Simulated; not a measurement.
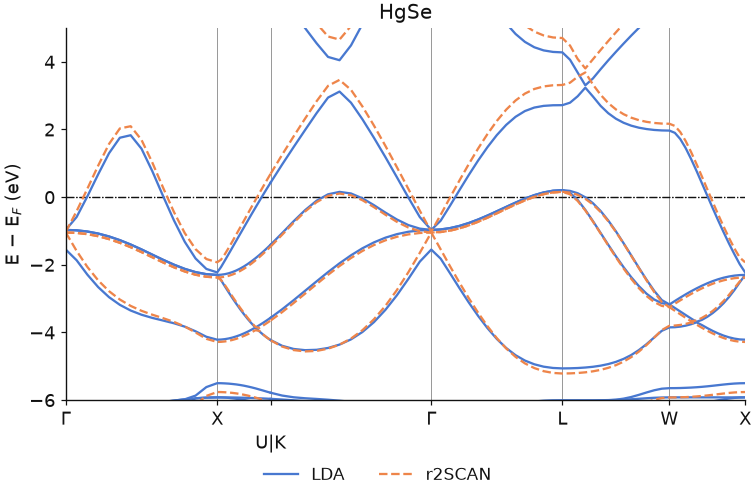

Band structures of HgSe, space group Fm-3m, 2 atoms in the cell, by two methods on the same cell. Each is counted from its own Fermi level.

How do the methods compare?

Answer. Both give a metal. The 3 bands that come within 1 eV of the Fermi level differ by 0.14 eV on average and by 0.60 eV at most (at L).

Settings. LDA: DFT LDA, scalar-relativistic, plane waves, PAW, no spin polarisation, 18×18×18 k mesh, 420 eV cutoff. r2SCAN: DFT r2SCAN, scalar-relativistic, plane waves, PAW, no spin polarisation, 18×18×18 k mesh, 500 eV cutoff, Gaussian smearing of 0.1 eV.

The structure is an invented one, so it need not be a known or stable phase. Spin-orbit coupling is left out, which matters for Hg.

Wall times with 2 atoms in the input: LDA single point, 25 s; r2SCAN single point, 44 s. They ran on one thread of AMD EPYC 9R45 (Zen 5). This isn't a like-for-like benchmark. The hosts were shared, and the program was a development build.
